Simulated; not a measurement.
# H7NOSi2: molecular dynamics

Aim: follow the molecule's vibrations and see whether its bonds hold. The start is relaxed first. Runs: 166 steps of 0.25 fs under a Nosé-Hoover thermostat at 400 K; 166 steps of 0.25 fs at constant energy, with velocities drawn for 500 K; 166 steps of 0.25 fs at constant energy, with velocities drawn for 700 K. SMILES of the start: N[SiH2]O[SiH3].

Program: an electronic-structure code. Level of theory: RKS PBE-D4/6-31G. These are calculated values, not measurements.

## (1) The structure to begin with

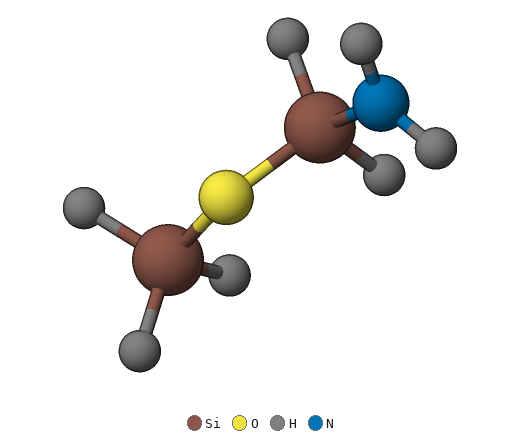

Start, viewed from a free direction; silicon brown, oxygen yellow, hydrogen grey, nitrogen blue.

Coordinates:

```xyz
11

Si    0.0000    0.0000    0.0000
O     0.0000    0.0000    1.6800
Si   -1.3147   -0.4067    2.6436
H    -2.2390   -1.2403    1.8804
H    -0.8506   -1.1432    3.8157
H    -1.9987    0.8095    3.0733
N     1.7163    0.0000   -0.6061
H     2.2145   -0.9180   -0.7868
H     2.2175    0.9180   -0.7783
H    -0.6877    1.1914   -0.4862
H    -0.6877   -1.1914   -0.4862
```

## (2) Relaxing the start

input.yaml reads:

```yaml
crystal:
  periodic: [false, false, false]
  atoms:
    - { symbol: Si, position_ang: [0.0, 0.0, 0.0] }
    - { symbol: O, position_ang: [0.0, 0.0, 1.68] }
    - { symbol: Si, position_ang: [-1.3147, -0.4067, 2.6436] }
    - { symbol: H, position_ang: [-2.239, -1.2403, 1.8804] }
    - { symbol: H, position_ang: [-0.8506, -1.1432, 3.8157] }
    - { symbol: H, position_ang: [-1.9987, 0.8095, 3.0733] }
    - { symbol: "N", position_ang: [1.7163, 0.0, -0.6061] }
    - { symbol: H, position_ang: [2.2145, -0.918, -0.7868] }
    - { symbol: H, position_ang: [2.2175, 0.918, -0.7783] }
    - { symbol: H, position_ang: [-0.6877, 1.1914, -0.4862] }
    - { symbol: H, position_ang: [-0.6877, -1.1914, -0.4862] }
basis:
  gaussian: { orbitals: "6-31G" }
hamiltonian:
  xc: pbe
  dispersion: d4
relax:
  f_tol: 0.02
  max_steps: 40
output:
  orbitals: {}
```

Run with:

```console
> dft run input.yaml --threads 1 --pin off --max-ram 2048MiB --backend cpu --events-out ev --progress --plain --runs-dir out
```

What it wrote (excerpt; [...] marks lines left out):

```text
Warning: RAYON_NUM_THREADS=1 ignored (pool sized by the plan → 1); use --threads N
[...]
Functional definition: PBE
[...]
766 factors; integrals over basis functions are off by at most 1.7e-4 eV
[...]
mean field -19391.33644282 eV, -712.6184703537 hartree, gradient 2.6e-5 eV, S^2 0.000000; 0 other end points of the search recorded, 0 dependent functions left out
[...]
reference -19391.33648435 eV, -712.6184718798 hartree; 25, 25 occupied and 33, 33 virtual orbitals, 766 factors
relax step   1: F+E_penalty+E_count = -19391.55131858 eV  Δ(F+E_penalty+E_count) = +0.000e0 eV  max|allowed force component| = 2.814e0 eV/Å  Δτ_max = 0.0000 Å  (24 SCF iters, accepted)
[...]
relax step  13: F+E_penalty+E_count = -19392.12268994 eV  Δ(F+E_penalty+E_count) = -1.639e-3 eV  max|allowed force component| = 1.788e-1 eV/Å  Δτ_max = 0.0975 Å  (26 SCF iters, accepted)
[...]
relax step  14: F+E_penalty+E_count = -19392.12499068 eV  Δ(F+E_penalty+E_count) = -2.301e-3 eV  max|allowed force component| = 1.742e-1 eV/Å  Δτ_max = 0.0848 Å  (25 SCF iters, accepted)
[...]
766 factors; integrals over basis functions are off by at most 1.7e-4 eV
mean field -19391.92004331 eV, -712.6399172761 hartree, gradient 2.6e-5 eV, S^2 0.000000; 0 other end points of the search recorded, 0 dependent functions left out
[...]
reference -19391.92008558 eV, -712.6399188296 hartree; 25, 25 occupied and 33, 33 virtual orbitals, 766 factors
```

## (3) More of the same log: start relaxed

Output, continued (excerpt; [...] marks lines left out):

```text
relax step  15: F+E_penalty+E_count = -19392.12903503 eV  Δ(F+E_penalty+E_count) = -4.044e-3 eV  max|allowed force component| = 1.617e-2 eV/Å  Δτ_max = 0.0448 Å  (26 SCF iters, accepted)
[...]
relax step  18: F+E_penalty+E_count = -19392.13065201 eV  Δ(F+E_penalty+E_count) = -2.599e-4 eV  max|allowed force component| = 2.182e-2 eV/Å  Δτ_max = 0.0189 Å  (22 SCF iters, accepted)
[...]
Atom 7 at     1.860297    -1.222561    -0.362053 Å, force     0.002324    -0.005549    -0.000557 eV/Å
Atom 8 at     2.330965     0.393882    -0.086548 Å, force     0.003758     0.003082     0.001082 eV/Å
Atom 9 at    -0.195537     1.621298    -0.954398 Å, force     0.000373     0.000906    -0.000042 eV/Å
Atom 10 at    -0.823107    -0.828143    -1.157608 Å, force    -0.000421     0.000079     0.000211 eV/Å
Dipole moment:     0.355724    -0.239575     0.012081 e Å
```

Wall time 78 s (1 thread of Arm Neoverse V1, shared host); peak memory 0.14 GiB.

Relaxation path:

| step | energy from step 1 (eV) | largest force component (eV/Å) |
| --- | --- | --- |
| 1 | 0.0000 | 2.8137 |
| 2 | -0.4226 | 1.2159 |
| 3 | -0.5142 | 0.1674 |
| 4 | -0.5368 | 0.1124 |
| 5 | -0.5493 | 0.0438 |
| 6 | -0.5504 | 0.2186 |
| 7 | -0.5525 | 0.2163 |
| 8 | -0.5611 | 0.0371 |
| 9 | -0.5640 | 0.0312 |
| 10x | -0.5636 | 0.2645 |
| 11 | -0.5674 | 0.0429 |
| 12 | -0.5697 | 0.0967 |
| 13 | -0.5714 | 0.1788 |
| 14 | -0.5737 | 0.1742 |
| 15 | -0.5777 | 0.0162 |
| 16 | -0.5784 | 0.0246 |
| 17 | -0.5791 | 0.0352 |
| 18 | -0.5793 | 0.0218 |
| 19 | -0.5796 | 0.0166 |
| 20 | -0.5800 | 0.0311 |
| 21x | -0.5795 | 0.0813 |
| 22 | -0.5803 | 0.0209 |
| 23 | -0.5803 | 0.0448 |
| 24 | -0.5805 | 0.0247 |
| 25 | -0.5806 | 0.0103 |
| 26 | -0.5808 | 0.0089 |

Step 1 is the start. 2 steps were tried and not accepted (marked x).

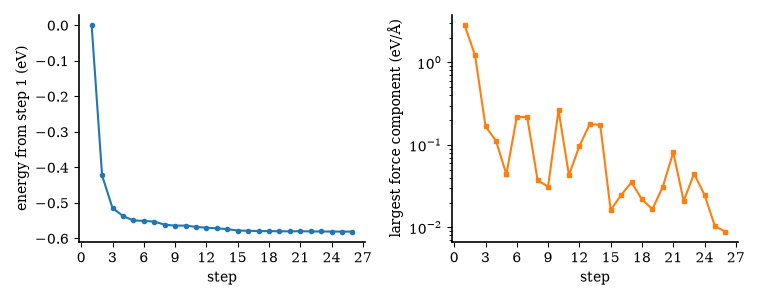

How energy and force went from step to step.

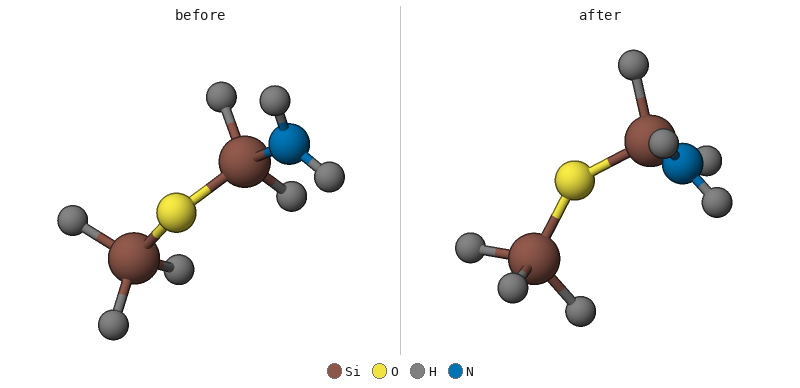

Before and after, at one scale.

After: Bond lengths: Si1–O2 1.727 Å, O2–Si3 1.722 Å, Si3–H4 1.523 Å, Si3–H5 1.519 Å, Si3–H6 1.512 Å, Si1–N7 1.762 Å, N7–H8 1.016 Å, N7–H9 1.016 Å, Si1–H10 1.507 Å, Si1–H11 1.516 Å. Angles (14 of 16 angles, heavy atoms first): Si1–O2–Si3 144.1°, O2–Si1–N7 116.4°, O2–Si1–H10 104.3°, O2–Si1–H11 108.4°, N7–Si1–H10 108.5°, N7–Si1–H11 105.4°, O2–Si3–H4 111.5°, O2–Si3–H5 111.2°, O2–Si3–H6 107.9°, Si1–N7–H8 122.4°, Si1–N7–H9 122.9°, H10–Si1–H11 114.1°, H4–Si3–H5 108.0°, H4–Si3–H6 109.1°.

## (4) Run 1

166 steps of 0.25 fs under a Nosé-Hoover thermostat at 400 K, from the relaxed start.

input.yaml reads:

```yaml
crystal:
  periodic: [false, false, false]
  atoms:
    - { symbol: Si, position_ang: [-0.116308, 0.243064, -0.351113] }
    - { symbol: O, position_ang: [-0.915465, 0.396321, 1.171933] }
    - { symbol: Si, position_ang: [-1.2532, -0.406825, 2.657115] }
    - { symbol: H, position_ang: [-1.70767, -1.841207, 2.424586] }
    - { symbol: H, position_ang: [-0.028078, -0.441727, 3.554311] }
    - { symbol: H, position_ang: [-2.356779, 0.354669, 3.355344] }
    - { symbol: "N", position_ang: [1.574782, -0.249471, -0.302167] }
    - { symbol: H, position_ang: [1.860297, -1.222561, -0.362053] }
    - { symbol: H, position_ang: [2.330965, 0.393882, -0.086548] }
    - { symbol: H, position_ang: [-0.195537, 1.621298, -0.954398] }
    - { symbol: H, position_ang: [-0.823107, -0.828143, -1.157608] }
basis:
  gaussian: { orbitals: "6-31G" }
hamiltonian:
  xc: pbe
  dispersion: d4
md:
  timestep: 0.25
  n_steps: 166
  ensemble: nvt_nose_hoover
  temperature: 400.0
  initial_velocities: maxwell_boltzmann
  seed: 937756
  nose_hoover: { tau: 20.0, chain_length: 5 }
```

Run with:

```console
> dft run input.yaml --threads 1 --pin off --max-ram 2048MiB --backend cpu --events-out ev --progress --plain --runs-dir out
```

What it wrote (excerpt; [...] marks lines left out):

```text
Warning: RAYON_NUM_THREADS=1 ignored (pool sized by the plan → 1); use --threads N
[...]
[... 1 set-up line as earlier in the session ...]
[...]
763 factors; integrals over basis functions are off by at most 1.7e-4 eV
[...]
mean field -19391.92070553 eV, -712.6399416123 hartree, gradient 3.5e-5 eV, S^2 0.000000; 0 other end points of the search recorded, 0 dependent functions left out
[...]
reference -19391.92074785 eV, -712.6399431674 hartree; 25, 25 occupied and 33, 33 virtual orbitals, 763 factors
[...]
md step    80: t =    20.00 fs  T =   284.4 K  F+E_penalty+E_count = -19391.87756181 eV  E_kin = 0.330869 eV  conserved = -19391.66594782 eV  (20 SCF iters)
md step    81: t =    20.25 fs  T =   277.1 K  F+E_penalty+E_count = -19391.86570090 eV  E_kin = 0.322314 eV  conserved = -19391.66589787 eV  (21 SCF iters)
md step    82: t =    20.50 fs  T =   273.8 K  F+E_penalty+E_count = -19391.85865096 eV  E_kin = 0.318469 eV  conserved = -19391.66588174 eV  (21 SCF iters)
```

## (5) The log goes on: dynamics from the start

The log, continued (excerpt; [...] marks lines left out):

```text
md step    83: t =    20.75 fs  T =   274.8 K  F+E_penalty+E_count = -19391.85668420 eV  E_kin = 0.319657 eV  conserved = -19391.66589812 eV  (21 SCF iters)
[...]
md step   104: t =    26.00 fs  T =   272.1 K  F+E_penalty+E_count = -19391.78491297 eV  E_kin = 0.316550 eV  conserved = -19391.66603239 eV  (21 SCF iters)
[...]
Atom 7 at     1.763702    -1.153408     0.257577 Å, force    -0.107907     0.498136    -0.395404 eV/Å
Atom 8 at     2.332095     0.446761    -0.064400 Å, force    -0.959307    -0.749522    -0.115315 eV/Å
Atom 9 at    -0.321704     1.527879    -1.180317 Å, force     0.281858    -0.245299     0.143207 eV/Å
Atom 10 at    -0.813859    -0.962643    -0.989425 Å, force    -0.031791    -0.104918    -0.327116 eV/Å
Dipole moment:     0.400416    -0.202769    -0.005738 e Å
```

It took 7.5 min on 1 thread of Arm Neoverse V1, shared host; peak memory 0.11 GiB.

## (6) The trajectory

The trajectory, every 9 steps (energies from step 0):

| time (fs) | T (K) | potential energy change (meV/atom) | conserved energy change (meV/atom) |
| --- | --- | --- | --- |
| 0.0 | 400 | 0.0 | 0.00 |
| 2.2 | 275 | 13.3 | 0.06 |
| 4.5 | 240 | 17.2 | 0.02 |
| 6.8 | 163 | 25.7 | 0.07 |
| 9.0 | 232 | 19.1 | 0.01 |
| 11.2 | 124 | 31.5 | 0.07 |
| 13.5 | 199 | 24.5 | 0.03 |
| 15.8 | 240 | 22.2 | 0.06 |
| 18.0 | 352 | 13.1 | 0.01 |
| 20.2 | 277 | 24.2 | 0.08 |
| 22.5 | 351 | 19.1 | 0.03 |
| 24.8 | 295 | 28.0 | 0.07 |
| 27.0 | 288 | 30.7 | 0.02 |
| 29.2 | 209 | 40.7 | 0.10 |
| 31.5 | 387 | 23.5 | 0.03 |
| 33.8 | 363 | 27.7 | 0.07 |
| 36.0 | 384 | 26.7 | 0.04 |
| 38.2 | 363 | 30.2 | 0.09 |
| 40.5 | 481 | 18.6 | 0.03 |
| 41.5 | 487 | 18.4 | 0.02 |

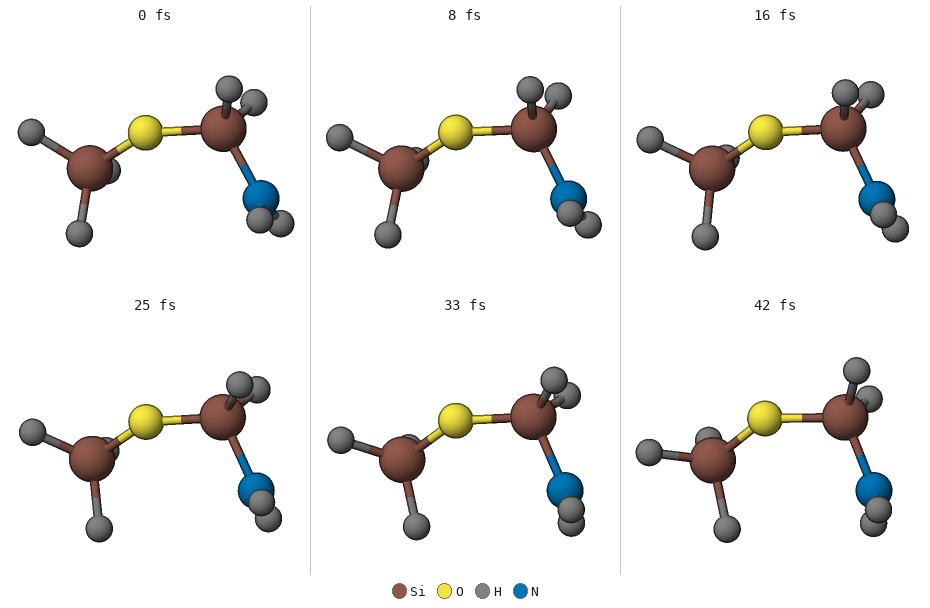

The system at six times, viewed from a chosen angle. Sticks join atoms within a bonding distance in each frame.

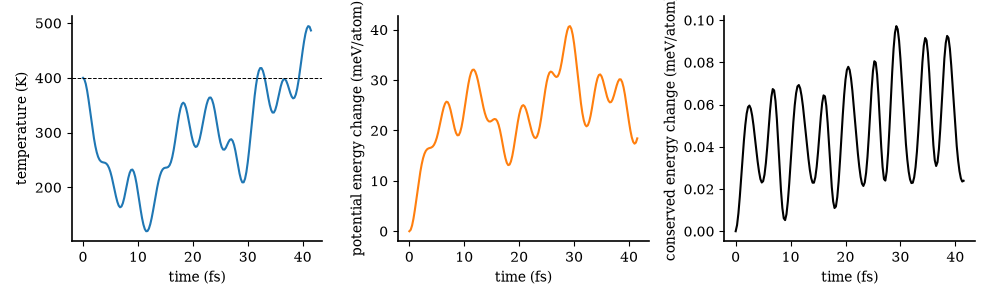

Time series of the run, each on its own scale. The dashed line is the set temperature.

## (7) Snapshots as a file

Positions (Å) and forces (eV/Å):

```xyz
11
time_fs=5.2 T=218 dE=0.2159
Si   -0.111    0.231   -0.352   -1.364    0.017   -0.247
O    -0.919    0.397    1.165    0.131    0.020    0.175
Si   -1.234   -0.401    2.640   -1.275   -0.781    0.359
H    -1.863   -1.839    2.363    0.564    0.726    0.193
H    -0.064   -0.472    3.586    0.314   -0.136   -0.052
H    -2.322    0.340    3.432    0.213   -0.007   -0.296
N     1.563   -0.248   -0.270    0.062    1.408   -0.099
H     1.845   -1.206   -0.328    0.601   -0.454    0.021
H     2.259    0.508   -0.140   -0.193   -1.060   -0.073
H    -0.257    1.665   -0.825    0.262   -0.204   -0.277
H    -0.976   -0.813   -1.156    0.686    0.471    0.295
11
time_fs=10.5 T=158 dE=0.3035
Si   -0.118    0.220   -0.354   -0.784    1.096    0.689
O    -0.921    0.397    1.161    0.152    0.082    0.167
Si   -1.224   -0.401    2.626   -0.119    0.158    0.901
H    -1.897   -1.695    2.342    0.001   -0.763   -0.054
H    -0.034   -0.535    3.594   -0.042   -0.126   -0.414
H    -2.244    0.333    3.446   -0.155    0.361    0.003
N     1.548   -0.236   -0.241    0.274   -2.562   -0.516
H     1.941   -1.216   -0.281   -0.715    1.517    0.090
H     2.233    0.474   -0.189    1.123    0.899    0.172
H    -0.254    1.664   -0.765    0.332   -0.055   -0.478
H    -0.984   -0.708   -1.104   -0.068   -0.609   -0.560
11
time_fs=15.5 T=237 dE=0.2451
Si   -0.132    0.218   -0.351   -0.270    0.828    0.216
O    -0.920    0.399    1.159    0.073    0.179   -0.048
Si   -1.216   -0.401    2.620   -0.419   -0.059    0.837
H    -1.915   -1.694    2.315   -0.013   -0.467    0.035
H    -0.002   -0.630    3.512    0.063   -0.052   -0.205
H    -2.191    0.403    3.450    0.001    0.140   -0.031
N     1.543   -0.237   -0.219    1.193    2.660   -0.351
H     1.963   -1.115   -0.224    0.433   -2.292    0.026
H     2.309    0.485   -0.212   -1.303   -0.622    0.082
H    -0.172    1.646   -0.819    0.130   -0.004   -0.358
H    -0.981   -0.718   -1.160    0.112   -0.308   -0.203
11
time_fs=20.8 T=275 dE=0.2754
Si   -0.150    0.223   -0.347    0.404   -0.074   -1.212
O    -0.919    0.404    1.157   -0.203    0.261   -0.134
Si   -1.212   -0.402    2.620   -1.023   -0.991    0.362
H    -1.930   -1.795    2.299    0.355    0.876    0.312
H     0.053   -0.753    3.365    0.139    0.080    0.113
H    -2.126    0.514    3.446    0.239   -0.319   -0.111
N     1.556   -0.226   -0.201   -0.424   -3.225   -0.129
H     1.950   -1.224   -0.146   -0.897    2.032   -0.062
H     2.245    0.478   -0.215    1.154    1.050    0.049
H    -0.047    1.615   -0.969   -0.243   -0.243    0.110
H    -0.944   -0.801   -1.268    0.498    0.554    0.702
11
time_fs=26.0 T=272 dE=0.3472
Si   -0.166    0.229   -0.352    2.145    0.335   -0.608
O    -0.920    0.414    1.152   -0.525    0.231   -0.050
Si   -1.216   -0.412    2.625    0.922   -0.164   -0.064
H    -1.878   -1.725    2.353   -0.514   -0.257    0.016
H     0.135   -0.862    3.224   -0.351    0.349    0.133
H    -2.005    0.570    3.425   -0.141   -0.062    0.386
N     1.569   -0.236   -0.185   -1.319    3.256   -0.570
H     1.837   -1.156   -0.057    1.191   -2.165    0.390
H     2.264    0.539   -0.198   -0.447   -1.199    0.136
H     0.029    1.529   -1.112   -0.475    0.107    0.293
H    -0.799   -0.785   -1.234   -0.486   -0.432   -0.061
11
time_fs=31.0 T=344 dE=0.3036
Si   -0.165    0.236   -0.364    1.884   -0.396   -0.192
O    -0.930    0.429    1.146   -0.623    0.119    0.020
Si   -1.212   -0.424    2.628    0.946    0.543   -0.407
H    -1.939   -1.696    2.420   -0.656   -0.446   -0.067
H     0.151   -0.897    3.117   -0.089    0.191    0.318
H    -1.902    0.599    3.486   -0.074   -0.176    0.281
N     1.560   -0.227   -0.174   -0.225   -1.877    0.292
H     1.868   -1.218    0.068   -0.489    1.764   -0.419
H     2.300    0.459   -0.148    0.245    0.160    0.072
H    -0.006    1.467   -1.193   -0.398    0.506    0.160
H    -0.746   -0.852   -1.192   -0.522   -0.389   -0.059
11
time_fs=36.2 T=393 dE=0.2854
Si   -0.146    0.242   -0.379    0.112   -1.208   -0.562
O    -0.951    0.446    1.139   -0.417   -0.034    0.073
Si   -1.202   -0.432    2.629   -0.719   -0.127   -0.421
H    -2.139   -1.735    2.480    0.613    1.012    0.057
H     0.151   -0.892    3.079    0.255   -0.180    0.301
H    -1.805    0.581    3.616    0.107   -0.391   -0.221
N     1.544   -0.231   -0.162    0.564    0.692   -0.050
H     1.862   -1.118    0.173   -0.317   -1.123    0.121
H     2.348    0.391   -0.088   -0.363    0.584   -0.217
H    -0.147    1.504   -1.230   -0.124   -0.108    0.372
H    -0.805   -0.997   -1.148    0.289    0.881    0.546
11
time_fs=41.5 T=487 dE=0.2028
Si   -0.126    0.237   -0.398   -0.967   -0.060    0.861
O    -0.979    0.464    1.134   -0.095   -0.198    0.177
Si   -1.195   -0.442    2.626    0.549    0.487   -0.325
H    -2.222   -1.564    2.550    0.178   -0.068   -0.181
H     0.191   -0.924    3.109   -0.357   -0.160   -0.134
H    -1.686    0.479    3.711   -0.091    0.210   -0.009
N     1.538   -0.231   -0.147    1.600    0.390    0.306
H     1.764   -1.153    0.258   -0.108    0.498   -0.395
H     2.332    0.447   -0.064   -0.959   -0.750   -0.115
H    -0.322    1.528   -1.180    0.282   -0.245    0.143
H    -0.814   -0.963   -0.989   -0.032   -0.105   -0.327
```

Reading of run 1. Against a set 400 K the second half averages 343 K with a spread of 70 K. The conserved energy strays from its start by at most 0.10 meV/atom, 0.3 % of the mean kinetic energy, which is good for a step of 0.25 fs. No bond forms or breaks.

## (8) Run 2

166 steps of 0.25 fs at constant energy, with velocities drawn for 500 K, from the relaxed start. H is given a mass of 10 u.

Edit input.yaml of step 4 so:

```diff
@@ -22,6 +22,6 @@
   n_steps: 166
-  ensemble: nvt_nose_hoover
-  temperature: 400.0
+  ensemble: nve
+  temperature: 500.0
   initial_velocities: maxwell_boltzmann
-  seed: 937756
-  nose_hoover: { tau: 20.0, chain_length: 5 }
+  seed: 912142
+  masses: [{ species: H, mass: 10.0 }]
```

Run with:

```console
> dft run input.yaml --threads 1 --pin off --max-ram 2048MiB --backend cpu --events-out ev --progress --plain --runs-dir out
```

What it wrote (excerpt; [...] marks lines left out):

```text
Warning: RAYON_NUM_THREADS=1 ignored (pool sized by the plan → 1); use --threads N
[...]
[... 1 set-up line as earlier in the session ...]
[...]
763 factors; integrals over basis functions are off by at most 1.7e-4 eV
[...]
mean field -19391.92070553 eV, -712.6399416123 hartree, gradient 3.5e-5 eV, S^2 0.000000; 0 other end points of the search recorded, 0 dependent functions left out
[...]
reference -19391.92074785 eV, -712.6399431674 hartree; 25, 25 occupied and 33, 33 virtual orbitals, 763 factors
[...]
md step    80: t =    20.00 fs  T =   285.7 K  F+E_penalty+E_count = -19391.88271540 eV  E_kin = 0.332396 eV  conserved = -19391.55031969 eV  (21 SCF iters)
md step    81: t =    20.25 fs  T =   294.6 K  F+E_penalty+E_count = -19391.89302946 eV  E_kin = 0.342699 eV  conserved = -19391.55033019 eV  (21 SCF iters)
md step    82: t =    20.50 fs  T =   302.9 K  F+E_penalty+E_count = -19391.90269829 eV  E_kin = 0.352359 eV  conserved = -19391.55033958 eV  (21 SCF iters)
```

## (9) The output, continued: dynamics from the start

Output, continued (excerpt; [...] marks lines left out):

```text
md step    83: t =    20.75 fs  T =   310.5 K  F+E_penalty+E_count = -19391.91156986 eV  E_kin = 0.361222 eV  conserved = -19391.55034743 eV  (20 SCF iters)
[...]
md step   104: t =    26.00 fs  T =   268.6 K  F+E_penalty+E_count = -19391.86276794 eV  E_kin = 0.312477 eV  conserved = -19391.55029111 eV  (21 SCF iters)
[...]
Atom 7 at     1.788163    -1.202018    -0.301384 Å, force     0.311572    -0.219537     0.030414 eV/Å
Atom 8 at     2.202491     0.350799     0.219000 Å, force     1.822342     1.353979     0.966789 eV/Å
Atom 9 at    -0.227124     1.611378    -1.058569 Å, force    -0.055601     0.210383    -0.077196 eV/Å
Atom 10 at    -0.804139    -0.838421    -1.146799 Å, force    -0.178268    -0.444471    -0.536485 eV/Å
Dipole moment:     0.405001    -0.267267    -0.084238 e Å
```

Wall time 7.4 min (1 thread of Arm Neoverse V1, shared host); peak memory 0.11 GiB.

(Part 1 of 2 ends here.)
